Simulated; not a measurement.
# ZrSiBO4 (element-swapped structure): how the settings move a single-point run

Question: which choices in the input matter for ZrSiBO4 (element-swapped structure)?

Method: reference: DFT PBE, plane waves, PAW, scalar-relativistic, no spin polarisation.

**1. The starting structure**

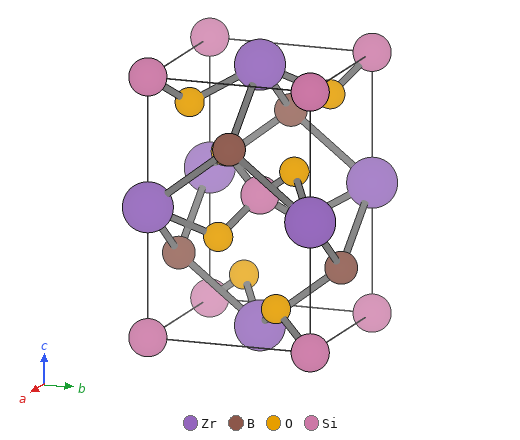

Start, viewed slightly off an axis; zirconium purple, boron brown, oxygen amber, silicon pink. Atoms on the faces are drawn again on the opposite ones. The cell drawn here is the conventional one.

Coordinates:

```
Zr B O Si
1.0
     0.00000    4.51319    0.00000
     4.51319    0.00000    0.00000
     2.25660    2.25660   -3.49290
Zr B O Si
1 1 4 1
Direct
  0.50000 0.50000 0.00000
  0.75000 0.25000 0.50000
  0.28300 0.39840 0.74300
  0.60160 0.02600 0.25700
  0.97400 0.85860 0.74300
  0.14140 0.71700 0.25700
  0.00000 0.00000 0.00000
```

**2. Baseline**

input.yaml

```yaml
crystal:
  lattice:
    - [0.0, 4.513191, 0.0]
    - [4.513191, 0.0, 0.0]
    - [2.256595, 2.256595, -3.492899]
  atoms:
    - { symbol: Zr, position: [0.5, 0.5, 0.0] }
    - { symbol: B, position: [0.75, 0.25, 0.5] }
    - { symbol: O, position: [0.283, 0.3984, 0.743] }
    - { symbol: O, position: [0.6016, 0.026, 0.257] }
    - { symbol: O, position: [0.974, 0.8586, 0.743] }
    - { symbol: O, position: [0.1414, 0.717, 0.257] }
    - { symbol: Si, position: [0.0, 0.0, 0.0] }
  symmetry: { tolerance: 0.0003 }
kpoints:
  mp_grid: { grid: [5, 5, 5], shift: [0, 0, 0] }
magnetization:
  spin_polarized: false
scf:
  occupations: { method: fermi_dirac }
hamiltonian:
  pseudopotentials: { kind: paw }
  xc: pbe
basis:
  ecutwfc: 420
output:
  forces: true
  stress: true
  eigenvalues: true
```

Run with:

```
$ dft run input.yaml --threads 1 --pin off --max-ram 2560MiB --backend cpu --events-out ev --progress --plain --runs-dir out
```

What it wrote (excerpt; [...] marks lines left out):

```text
Warning: RAYON_NUM_THREADS=1 ignored (pool sized by the plan → 1); use --threads N
[...]
Pseudopotentials: kind: paw
Pseudopotential: Zr, paw, valence charge 12, recommended cutoff 420 eV (normal), Zr.paw
Pseudopotential: B, paw, valence charge 3, recommended cutoff 420 eV (normal), B.paw
Pseudopotential: O, paw, valence charge 6, recommended cutoff 420 eV (normal), O.paw
Pseudopotential: Si, paw, valence charge 4, recommended cutoff 420 eV (normal), Si.paw
Functional definition: PBE
[...]
Crystal: 7 atoms, lattice volume = 71.146 Å³
Basis set: ecut = 420 eV, 1395 PW (Γ), exchange–correlation on 64×64×64 points (8 copies of the dense FFT grid, shifted against one another)
Bands: 29, of which v1, the nominal top of the filled ones, is band 22 counted from 1 (21 counted from 0)
Symmetry: 4 space group operations
Space group: I-4 (ITA 82), of the structure as read, at distance tolerance 1.2e-3 Å
k-points: 21 of 125 (time reversal used)
[...]
SCF iter   1: F=—  HF=-7244.253468 eV  |F-HF|=—  |Δ(HF+E_count)|=         —  Δρ=1.22e-2  dr2=1.11e-1  ethr=1.77e-3  ⟨swp⟩=5.3  Hψ=2799  notcnv=0
[...]
SCF iter   7: F=-7244.230872 eV  HF=-7244.230872 eV  |F-HF|=7.65e-10  |Δ(HF+E_count)|=   1.86e-7  Δρ=7.43e-6  dr2=4.76e-8  ethr=2.33e-10  ⟨swp⟩=5.1  Hψ=2521  notcnv=0
[...]
SCF converged after 7 iterations
Free energy (F): -7244.230872 eV
[...]
E sigma→0 (E₀):  -7244.177123 eV
Entropy (-TS):   -0.107497 eV (-15.357 meV/atom)
Fermi energy:    12.038076 eV
[...]
--- Forces (eV/Å), atoms counted from 1 ---
  atom   1  Zr     0.00000000     0.00000000     0.00000000
  atom   2  B     -0.00000000    -0.00000000    -0.00000000
  atom   3  O     -1.46833521    -0.01946442    -0.92639727
  atom   4  O     -0.01946428     1.46833521     0.92639727
  atom   5  O      1.46833507     0.01946428    -0.92639748
  atom   6  O      0.01946442    -1.46833507     0.92639748
  atom   7  Si    -0.00000000    -0.00000000     0.00000000
[...]
--- Stress (GPa, compression-positive) ---
       15.326090      -0.000003      -0.000000
        0.000003      15.326090      -0.000000
       -0.000000      -0.000000      12.234981
  P = ⅓ Tr σ = 14.2957 GPa (142.957 kbar)
--- Band table (eV; the first three rows and the last of 21) ---
[...]
```

Run time: 4.9 s. Hardware: 1 thread of Arm Neoverse V1, shared host; peak memory 0.32 GiB.

**3. Changing settings: symmetry.detect false, occupations.method gaussian, occupations.width 0.2, hubbard.sites [{species: Zr, l: d, u_eff: 4.0}], hubbard.double_counting fll, tolerance left out**

input.yaml: that of step 2 with these lines changed.

```diff
@@ -13,3 +13,3 @@
     - { symbol: Si, position: [0.0, 0.0, 0.0] }
-  symmetry: { tolerance: 0.0003 }
+  symmetry: { detect: false }
 kpoints:
@@ -19,3 +19,3 @@
 scf:
-  occupations: { method: fermi_dirac }
+  occupations: { method: gaussian, width: 0.2 }
 hamiltonian:
@@ -23,2 +23,3 @@
   xc: pbe
+  hubbard: { sites: [{ species: Zr, l: d, u_eff: 4.0 }], double_counting: fll }
 basis:
```

Run with:

```
$ dft run input.yaml --threads 1 --pin off --max-ram 2560MiB --backend cpu --events-out ev --progress --plain --runs-dir out
```

What it wrote:

```text
Warning: RAYON_NUM_THREADS=1 ignored (pool sized by the plan → 1); use --threads N
Zr: projections on atomic orbitals take those of the free atom [Ar 3d10] 4s2 4p6 4d2 5s2, of charge +0.00 (hamiltonian.pseudopotentials.projection_atoms); the dataset's partial waves leave at most 4.4e-6 of an orbital's norm unspanned inside its sphere
B: projections on atomic orbitals take those of the free atom [He] 2s2 2p1, of charge +0.00 (hamiltonian.pseudopotentials.projection_atoms); the dataset's partial waves leave at most 3.0e-9 of an orbital's norm unspanned inside its sphere
O: projections on atomic orbitals take those of the free atom [He] 2s2 2p4, of charge +0.00 (hamiltonian.pseudopotentials.projection_atoms); the dataset's partial waves leave at most 1.9e-8 of an orbital's norm unspanned inside its sphere
Si: projections on atomic orbitals take those of the free atom [Ne] 3s2 3p2, of charge +0.00 (hamiltonian.pseudopotentials.projection_atoms); the dataset's partial waves leave at most 6.1e-8 of an orbital's norm unspanned inside its sphere
Engine: dft, aarch64-unknown-linux-gnu
[... 6 set-up lines as earlier in the session ...]
  parameter kappa = 0.804
  parameter beta = 0.06672455060314922
  exchange = pbe_x(kappa = kappa, mu = beta*pi^2/3)
  correlation = pbe_c(beta = beta)
Crystal: 7 atoms, lattice volume = 71.146 Å³
Basis set: ecut = 420 eV, 1395 PW (Γ), exchange–correlation on 64×64×64 points (8 copies of the dense FFT grid, shifted against one another)
Bands: 29, of which v1, the nominal top of the filled ones, is band 22 counted from 1 (21 counted from 0)
Symmetry: 1 space group operations
k-points: 63 of 125 (time reversal used)
Non-local potential: Zr, projectors of the file, l = 0: 3, l = 1: 2, l = 2: 2, l = 3: 2
Non-local potential: B, projectors of the file, l = 0: 2, l = 1: 2, l = 2: 1
Non-local potential: O, projectors of the file, l = 0: 2, l = 1: 2, l = 2: 1
Non-local potential: Si, projectors of the file, l = 0: 2, l = 1: 2, l = 2: 2
PAW form: soft (Blöchl's): semilocal exchange-correlation on the pseudo side does not see the compensation charge
PAW one-centre angular grid: Zr, 590 points (default); XC on 64 Gauss nodes
PAW one-centre angular grid: B, 110 points (default); XC on 64 Gauss nodes
PAW one-centre angular grid: O, 110 points (default); XC on 64 Gauss nodes
PAW one-centre angular grid: Si, 110 points (default); XC on 64 Gauss nodes
Initial density: superposition of atomic densities (chi_scale 0.1, normalization cell, long waves of neutral atoms under a Hubbard term (reshape's long-wave potential 0.00 eV rms, cloud 2.41 Å wide))
Initial wavefunctions: pseudopotential atomic-orbital guess
Functional: x = pbe(κ = 0.804, μ = 0.2195149727645171), c = pbe(β = 0.06672455060314922)
SCF iter   1: F=—  HF=-7241.699472 eV  |F-HF|=—  |Δ(HF+E_count)|=         —  Δρ=7.08e-2  dr2=3.49e0  ethr=3.10e-3  ⟨swp⟩=5.0  Hψ=8341  notcnv=0
preconditioner: auto → Kerker (q_TF=auto, 2.509 Å⁻¹)  [metal: Δε(μ)=0.082 eV  Ē_g=11.592 eV  σ=0.200 eV  W_gap=0.23  n_scr=14 (ndim 8)  ℏωp=26.0 eV  f_vac=0.000  D(μ)=3.92/eV (n_scr^D=34)]
SCF iter   2: F=—  HF=-7241.099994 eV  |F-HF|=—  |Δ(HF+E_count)|=   5.99e-1  Δρ=3.98e-2  dr2=1.16e0  ethr=3.10e-3  ⟨swp⟩=2.0  Hψ=3477  notcnv=0  defer=70
SCF iter   3: F=—  HF=-7240.903204 eV  |F-HF|=—  |Δ(HF+E_count)|=   1.97e-1  Δρ=1.68e-2  dr2=2.17e-1  ethr=2.69e-3  ⟨swp⟩=3.0  Hψ=3483  notcnv=0  defer=70
SCF iter   4: F=—  HF=-7240.866061 eV  |F-HF|=—  |Δ(HF+E_count)|=   3.71e-2  Δρ=3.99e-3  dr2=1.13e-2  ethr=5.04e-4  ⟨swp⟩=2.1  Hψ=3085  notcnv=0  defer=70
SCF iter   5: F=—  HF=-7240.868809 eV  |F-HF|=—  |Δ(HF+E_count)|=   2.75e-3  Δρ=8.67e-4  dr2=7.57e-4  ethr=2.64e-5  ⟨swp⟩=2.5  Hψ=3111  notcnv=0  defer=70
SCF iter   6: F=—  HF=-7240.868947 eV  |F-HF|=—  |Δ(HF+E_count)|=   1.37e-4  Δρ=1.94e-4  dr2=4.19e-5  ethr=1.76e-6  ⟨swp⟩=2.1  Hψ=2633  notcnv=0  defer=70
SCF iter   7: F=—  HF=-7240.868949 eV  |F-HF|=—  |Δ(HF+E_count)|=   2.65e-6  Δρ=7.86e-5  dr2=4.23e-6  ethr=9.75e-8  ⟨swp⟩=2.0  Hψ=2694  notcnv=0  defer=70
SCF iter   8: F=—  HF=-7240.868950 eV  |F-HF|=—  |Δ(HF+E_count)|=   7.55e-7  Δρ=7.72e-5  dr2=3.36e-6  ethr=9.83e-9  ⟨swp⟩=2.0  Hψ=2861  notcnv=0  defer=70
SCF iter   9: F=—  HF=-7240.868949 eV  |F-HF|=—  |Δ(HF+E_count)|=   5.88e-7  Δρ=1.46e-5  dr2=1.31e-7  ethr=7.82e-9  ⟨swp⟩=2.0  Hψ=2618  notcnv=0  defer=70
SCF iter  10: F=-7240.868949 eV  HF=-7240.868949 eV  |F-HF|=2.94e-9  |Δ(HF+E_count)|=   4.77e-8  Δρ=3.43e-6  dr2=8.70e-9  ethr=2.33e-10  ⟨swp⟩=9.9  Hψ=6874  notcnv=0
SCF 1 converged in 10 iterations: F = -7240.868949 eV  dr2 = 8.70e-9
SCF converged after 10 iterations
Free energy (F): -7240.868949 eV
Harris-Foulkes:  -7240.868949 eV  (|F-HF|=2.94e-9)
Internal energy: -7240.795451 eV  (E = F + TS)
E sigma→0 (E₀):  -7240.832200 eV
Entropy (-TS):   -0.073499 eV (-10.500 meV/atom)
Fermi energy:    12.346057 eV
--- Per-component energies (eV) ---
  E_band       = -81.703898
  E_kinetic    = 1127.733028
  E_local      = -1971.693085  (includes V_loc(G=0)·N_el)
  E_nonlocal   = 309.471943
  E_hartree    = 666.452159
  E_xc         = -546.152932
  E_vxc        = -655.275462  (∫ρ·V_xc dr)
  E_hubbard    = 3.194220  (on-site DFT+U / exact-exchange correction)
  E_vhub       = 2.296718  (the Hubbard potential's part of the band-sum identity)
  E_paw        = -4176.721415  (= ΣΔE_a)
  E_vpaw       = -227.152074  (= ΣTr[D̂ρ^β])
  E_aug_tail   = 0.009813  (compensation charges beyond the density's cutoff)
  E_ewald      = -2653.089181
  E_smearing   = -0.073499  (= −TS)
  E_closure    = -0.000000  (closes the sum)
  Σ components = -7240.868949   (vs F -7240.868949, Δ=0.00e0)
--- Forces (eV/Å), atoms counted from 1 ---
  atom   1  Zr     0.00000265     0.00000010     0.00000685
  atom   2  B     -0.00000049     0.00000046    -0.00000038
  atom   3  O     -1.56767999    -0.17332683    -0.85884525
  atom   4  O     -0.17331880     1.56767606     0.85883508
  atom   5  O      1.56767473     0.17332016    -0.85884111
  atom   6  O      0.17332003    -1.56767197     0.85884115
  atom   7  Si     0.00000311     0.00000362     0.00000740
  max |Σ_I F_I| component: 3.75e-6 eV/Å
--- Stress (GPa, compression-positive) ---
       17.249173      -0.000049      -0.000005
       -0.000044      17.249207      -0.000005
       -0.000005      -0.000005      14.622388
  P = ⅓ Tr σ = 16.3736 GPa (163.736 kbar)
--- Band table (eV; the first three rows and the last of 63) ---
  k-point 0: bands = ["-39.6478", "-17.7485", "-17.7306", "-17.7306", "-10.1453", "-7.7872", "-7.7872", "-7.7653", "2.7032", "3.8307", "4.0872", "4.0872", "4.5978", "4.9754", "5.6718", "7.0937", "7.0937", "8.1059", "8.1059", "8.2502", "9.5244", "12.2521", "13.7584", "13.7584", "14.6373", "14.7682", "16.1056", "16.6747", "16.6747"]
  k-point 1: bands = ["-39.6473", "-17.7672", "-17.7379", "-17.7379", "-9.9281", "-7.9623", "-7.7918", "-7.7918", "2.5663", "3.3159", "4.4391", "4.4391", "4.6791", "5.2544", "6.3582", "6.8539", "6.8539", "7.2736", "8.1493", "8.1493", "10.3303", "12.2447", "13.2705", "13.2705", "14.1767", "14.7790", "16.7240", "16.7240", "16.7273"]
  k-point 2: bands = ["-39.6463", "-17.7962", "-17.7497", "-17.7497", "-9.4327", "-8.4172", "-7.7989", "-7.7989", "2.5494", "2.7891", "4.7701", "5.1342", "5.1342", "5.3402", "6.1122", "6.5835", "6.5835", "7.5938", "7.9990", "7.9990", "11.0872", "12.4795", "12.4795", "12.8322", "13.3072", "14.5439", "16.7285", "16.7285", "16.7472"]
  k-point 62: bands = ["-39.6461", "-17.7915", "-17.7581", "-17.7459", "-9.2490", "-8.4764", "-7.9818", "-7.8150", "2.6750", "3.3187", "3.7902", "4.4112", "5.2276", "5.9193", "6.0599", "6.5447", "6.8309", "7.6390", "7.8950", "8.3387", "11.0126", "12.6119", "13.1705", "13.2896", "14.2649", "14.8133", "15.3267", "16.2013", "17.0284"]
Occupation matrices written to <dir>
```

It took 21 s on 1 thread of Arm Neoverse V1, shared host; peak memory 0.45 GiB.

Changing the use of symmetry, smearing and Hubbard U moves the energy by +477.8 meV/atom (σ→0 values), and the pressure goes from 14.3 to 16.4 GPa and the largest force goes from 1.74 to 1.80 eV/Å. The U term adds an energy of its own, so the shift says nothing about which run is better. Cost: 10 SCF cycles against 7, 21 s against 4.9 s.

**4. Changing settings: mixing.algorithm broyden, mixing.beta 0.1, ecutwfc 700 eV**

input.yaml: that of step 2 with these lines changed.

```diff
@@ -20,2 +20,3 @@
   occupations: { method: fermi_dirac }
+  mixing: { algorithm: broyden, beta: 0.1 }
 hamiltonian:
@@ -24,3 +25,3 @@
 basis:
-  ecutwfc: 420
+  ecutwfc: "700 eV"
 output:
@@ -29 +30,5 @@
   eigenvalues: true
+  write_density: true
+  write_potential: true
+  elf: true
+  volumetric_format: npy
```

Run with:

```
$ dft run input.yaml --threads 1 --pin off --max-ram 2560MiB --backend cpu --events-out ev --progress --plain --runs-dir out
```

What it wrote (excerpt; [...] marks lines left out):

```text
Warning: RAYON_NUM_THREADS=1 ignored (pool sized by the plan → 1); use --threads N
[...]
[... 6 set-up lines as earlier in the session ...]
[...]
Crystal: 7 atoms, lattice volume = 71.146 Å³
Basis set: ecut = 700 eV, 2959 PW (Γ), exchange–correlation on 80×80×90 points (8 copies of the dense FFT grid, shifted against one another)
Bands: 29, of which v1, the nominal top of the filled ones, is band 22 counted from 1 (21 counted from 0)
[... 2 set-up lines as earlier in the session ...]
[...]
Free energy (F): -7244.257457 eV
[...]
E sigma→0 (E₀):  -7244.203712 eV
Entropy (-TS):   -0.107490 eV (-15.356 meV/atom)
Fermi energy:    12.038096 eV
[...]
--- Forces (eV/Å), atoms counted from 1 ---
  atom   1  Zr     0.00000000     0.00000000     0.00000000
  atom   2  B     -0.00000000    -0.00000000    -0.00000000
  atom   3  O     -1.46764703    -0.01859068    -0.92879654
  atom   4  O     -0.01859055     1.46764703     0.92879655
  atom   5  O      1.46764689     0.01859055    -0.92879676
  atom   6  O      0.01859068    -1.46764689     0.92879675
  atom   7  Si    -0.00000000    -0.00000000     0.00000000
[...]
--- Stress (GPa, compression-positive) ---
       15.313143      -0.000001      -0.000000
        0.000001      15.313143      -0.000000
       -0.000000      -0.000000      12.225313
  P = ⅓ Tr σ = 14.2839 GPa (142.839 kbar)
--- Band table (eV; the first three rows and the last of 21) ---
[...]
```

Run time: 12 s. Hardware: 1 thread of Arm Neoverse V1, shared host; peak memory 0.4 GiB.

Changing the mixing and cutoff moves the energy by -3.8 meV/atom. More plane waves (700 against 420 eV) lower the energy, so the reference carries about that much basis error.

**5. Changed: lower_state_search off, xc_grid 3**

input.yaml: that of step 2 with these lines changed.

```diff
@@ -20,2 +20,3 @@
   occupations: { method: fermi_dirac }
+  lower_state_search: "off"
 hamiltonian:
@@ -25,2 +26,3 @@
   ecutwfc: 420
+  xc_grid: 3
 output:
```

Run with:

```
$ dft run input.yaml --threads 1 --pin off --max-ram 2560MiB --backend cpu --events-out ev --progress --plain --runs-dir out
```

What it wrote (excerpt; [...] marks lines left out):

```text
Warning: RAYON_NUM_THREADS=1 ignored (pool sized by the plan → 1); use --threads N
[...]
[... 6 set-up lines as earlier in the session ...]
[...]
Crystal: 7 atoms, lattice volume = 71.146 Å³
Basis set: ecut = 420 eV, 1395 PW (Γ), exchange–correlation on 96×96×96 points (27 copies of the dense FFT grid, shifted against one another)
Bands: 29, of which v1, the nominal top of the filled ones, is band 22 counted from 1 (21 counted from 0)
[... 2 set-up lines as earlier in the session ...]
[...]
SCF iter   7: F=-7244.230910 eV  HF=-7244.230910 eV  |F-HF|=8.96e-10  |Δ(HF+E_count)|=   1.86e-7  Δρ=7.42e-6  dr2=4.77e-8  ethr=2.33e-10  ⟨swp⟩=5.1  Hψ=2521  notcnv=0
[...]
SCF converged after 7 iterations
Free energy (F): -7244.230910 eV
[...]
E sigma→0 (E₀):  -7244.177162 eV
Entropy (-TS):   -0.107497 eV (-15.357 meV/atom)
Fermi energy:    12.038077 eV
[...]
--- Forces (eV/Å), atoms counted from 1 ---
  atom   1  Zr     0.00000000     0.00000000     0.00000000
  atom   2  B     -0.00000000    -0.00000000    -0.00000000
  atom   3  O     -1.46834337    -0.01945566    -0.92640659
  atom   4  O     -0.01945553     1.46834337     0.92640660
  atom   5  O      1.46834324     0.01945553    -0.92640681
  atom   6  O      0.01945566    -1.46834324     0.92640680
  atom   7  Si    -0.00000000    -0.00000000    -0.00000000
[...]
--- Stress (GPa, compression-positive) ---
       15.326154      -0.000003      -0.000000
        0.000003      15.326154      -0.000000
       -0.000000      -0.000000      12.235047
  P = ⅓ Tr σ = 14.2958 GPa (142.958 kbar)
--- Band table (eV; the first three rows and the last of 21) ---
[...]
```

Run time: 5 s. Hardware: 1 thread of Arm Neoverse V1, shared host; peak memory 0.34 GiB.

Changing the search for lower states and numerical grids hardly moves the energy: 0.0 meV/atom.

[end of part 1 of 2]
